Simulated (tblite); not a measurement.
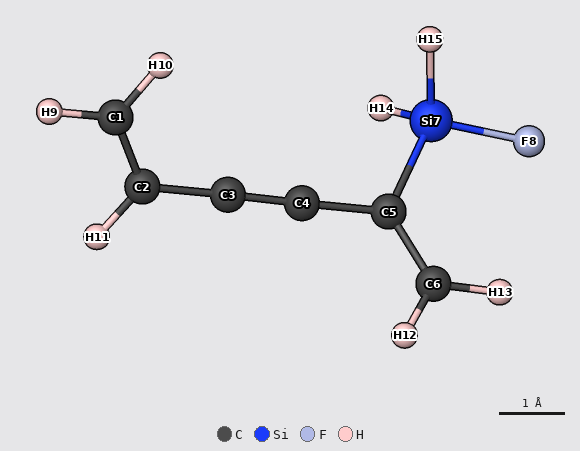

This is the input geometry for a relaxation of C$_{6}$H$_{7}$FSi. The picture is a ball-and-stick view, seen at a tilt.

All numbers below come from tblite, GFN2-xTB geometry optimisation, gas phase.

```xyz
15

C     3.0735    0.7370    1.3842
C     2.6557    0.2536    0.1993
C     1.2926    0.1331   -0.1120
C     0.1179    0.0459   -0.4017
C    -1.2636   -0.0766   -0.7186
C    -1.7355    0.4798   -1.8581
Si   -2.2840   -1.0117    0.4921
F    -3.7973   -1.0183   -0.0232
H     4.1269    0.8166    1.6177
H     2.3548    1.0725    2.1440
H     3.3854   -0.0775   -0.5303
H    -1.0810    1.0194   -2.5325
H    -2.7834    0.4143   -2.1282
H    -1.8139   -2.4217    0.6102
H    -2.2524   -0.3586    1.8352
```

Question: Where does the relaxation end?

Answer: The atom that moves furthest after the best rigid fit is H14 (0.080 Å). Largest moves by element: H 0.080 Å, C 0.046 Å, Si 0.036 Å, F 0.025 Å. Near-neighbour distances that change, for instance: C5–Si7 1.839 → 1.891 Å, Si7–H14 1.491 → 1.456 Å, C1–H10 1.098 → 1.077 Å, C1–C2 1.346 → 1.330 Å. Bond angles that change, for instance: H14–Si7–H15 109.6° → 114.9°, F8–Si7–H14 108.7° → 105.3°, C3–C2–H11 118.6° → 115.6°. Over 34 geometry steps the energy falls by 0.103 eV.

History of the run:

| step | E − E(0), eV |
| --- | --- |
| 0 | 0.0000 |
| 1 | -0.0650 |
| 2 | -0.0784 |
| 3 | -0.0812 |
| 4 | -0.0879 |
| 5 | -0.0907 |
| 6 | -0.0945 |
| 7 | -0.0962 |
| 8 | -0.0978 |
| 9 | -0.0988 |
| 10 | -0.0995 |
| 11 | -0.0999 |
| 13 | -0.1006 |
| 14 | -0.1010 |
| 15 | -0.1013 |
| 16 | -0.1016 |
| 18 | -0.1020 |
| 19 | -0.1023 |
| 20 | -0.1026 |
| 21 | -0.1027 |
| 23 | -0.1029 |
| 24 | -0.1030 |
| 25 | -0.1031 |
| 26 | -0.1032 |
| 28 | -0.1033 |
| 29 | -0.1034 |
| 30 | -0.1034 |
| 31 | -0.1034 |
| 33 | -0.1035 |
| 34 | -0.1035 |

Final geometry:

```xyz
15

C     3.0928    0.7347    1.3949
C     2.6711    0.2630    0.2256
C     1.3116    0.1511   -0.1180
C     0.1474    0.0637   -0.4325
C    -1.2223   -0.0670   -0.7360
C    -1.7403    0.4662   -1.8471
Si   -2.2641   -1.0228    0.5203
F    -3.7775   -1.0116   -0.0363
H     4.1407    0.8128    1.6270
H     2.4002    1.0658    2.1506
H     3.3736   -0.0612   -0.5332
H    -1.1375    1.0165   -2.5532
H    -2.7883    0.3707   -2.0756
H    -1.8894   -2.4280    0.5840
H    -2.3224   -0.3458    1.8076
```

After the run, drawn alike:

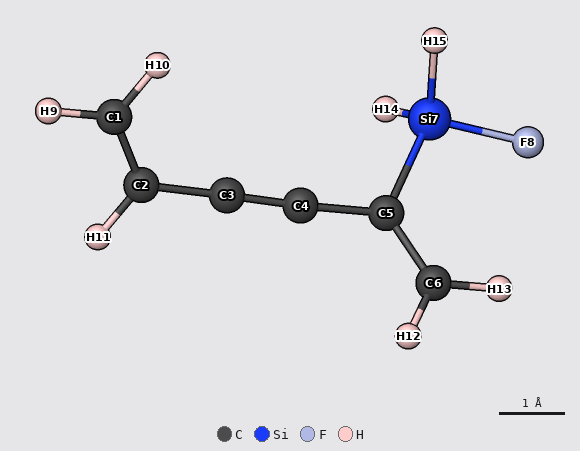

Cost: the GFN2-xTB geometry optimisation behind this (15 atoms in its input) took 0.22 s of wall time on one thread of Arm Neoverse V1, with a peak memory of 0.18 GiB. The host was shared with other jobs.
